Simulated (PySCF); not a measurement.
**NMR shielding calculation, with input and output: CH₄S**

- system: CH₄S (Methanethiol), SMILES CS
- method: GIAO PBE0/pcSseg-1 NMR shielding, non-relativistic, IEF-PCM chloroform (PySCF 2.14.0)

The geometry comes from this level: GFN2-xTB, MD frame at 11700 fs, 350 K. Figures and captions count atoms from 1; the log counts them from 0 in places.

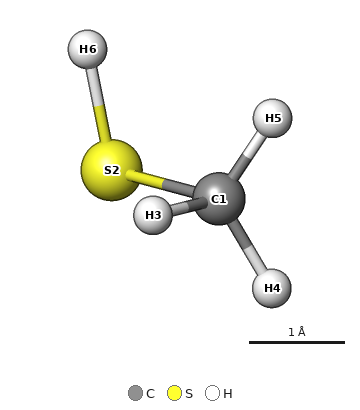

Figure 1. The structure as given in the input (ball-and-stick view, seen at a tilt; atoms are numbered from 1 in the order of the input). Bond lengths as drawn: C–H 1.05 to 1.15 Å, C–S 1.84 Å and H–S 1.34 Å.

The input
```
{"job": {"kind": "nmr", "xc": "PBE0", "basis": "pcSseg-1", "pop": false, "solvent": "chloroform"}, "charge": 0, "multiplicity": 1}
C      3.512736    -0.537800    -6.520642
S      4.165170     0.499800    -5.149253
H      4.434621    -0.821659    -7.137578
H      3.076234    -1.449715    -6.031745
H      2.899105     0.004874    -7.174489
H      4.281873     1.603475    -5.898961
```

The first line tells a small driver script what to run in PySCF; the rest is the geometry in Å.

Hardware: 1 CPU thread, shared host.

Launch command:
```bash
OMP_NUM_THREADS=1 python <driver script> task.json out
```

Log
```
coarse grid: 5192 points
cycle   1  E = -438.4559092072  dE = -6.393e-02  |g| = 1.724e-01  |ddm| = 1.987e+00
cycle   2  E = -438.4598678622  dE = -3.959e-03  |g| = 1.460e-01  |ddm| = 3.857e-01
cycle   3  E = -438.4653947255  dE = -5.527e-03  |g| = 2.280e-02  |ddm| = 1.573e-01
cycle   4  E = -438.4654969090  dE = -1.022e-04  |g| = 1.085e-02  |ddm| = 2.660e-02
cycle   5  E = -438.4655255843  dE = -2.868e-05  |g| = 1.653e-03  |ddm| = 1.091e-02
cycle   6  E = -438.4655261452  dE = -5.609e-07  |g| = 2.959e-04  |ddm| = 1.565e-03
final grid: 44448 points
cycle   7  E = -438.4795260762  dE = -7.036e-06  |g| = 5.264e-03  |ddm| = 1.290e-02
cycle   8  E = -438.4795222153  dE =  3.861e-06  |g| = 6.533e-03  |ddm| = 9.002e-03
cycle   9  E = -438.4795328349  dE = -1.062e-05  |g| = 2.651e-04  |ddm| = 4.980e-03
cycle  10  E = -438.4795328515  dE = -1.663e-08  |g| = 4.375e-05  |ddm| = 3.056e-04
cycle  11  E = -438.4795328520  dE = -4.593e-10  |g| = 9.268e-06  |ddm| = 5.362e-05
```

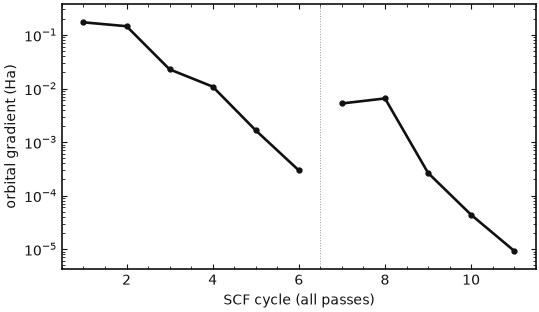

Figure 2. Convergence of the self-consistent field: orbital gradient against the SCF cycle. The dotted line marks the change from a coarse to the final integration grid. The first 6 cycles use a coarse grid, the final grid takes over at cycle 7, and the field converges after 11 cycles in all.

```
converged SCF energy = -438.4795328520

GIAO shielding tensors (ppm)
atom      isotropic    diamagn.    paramagn.     s11        s22        s33       span
  0 C      171.735     241.388     -69.653    163.726    164.959    186.520     22.794
  1 S      660.139    1058.774    -398.635    527.490    572.838    880.088    352.599
  2 H       27.755      19.842       7.913     21.302     26.535     35.429     14.127
  3 H       28.721      28.569       0.152     23.800     26.181     36.183     12.384
  4 H       30.220      28.579       1.641     24.838     28.209     37.612     12.774
  5 H       29.590      30.518      -0.928     21.930     27.357     39.484     17.554
```

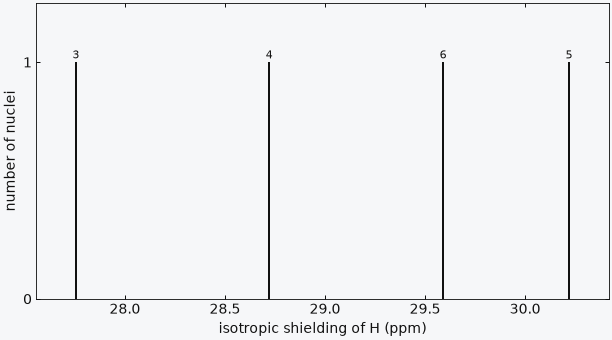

Figure 3. Isotropic shieldings of the hydrogen nuclei in this fixed geometry, labelled by atom number; shielding grows to the right, so chemical shift grows to the left. The least shielded is H3 (27.8 ppm), the most shielded H5 (30.2 ppm).

Summary

- outcome: converged
- total energy: −438.479533 hartree
- HOMO: −6.77 eV
- LUMO: 0.69 eV
- dipole moment: 2.11 D
- isotropic shielding, C: 171.7 ppm
- isotropic shielding, S: 660.1 ppm
- isotropic shielding, H: 27.8 to 30.2 ppm
- wall time: 1.4 s
- peak memory: 0.31 GiB

Hardware used: one thread of Intel Xeon at 2.6 GHz. The machine was shared with other jobs.
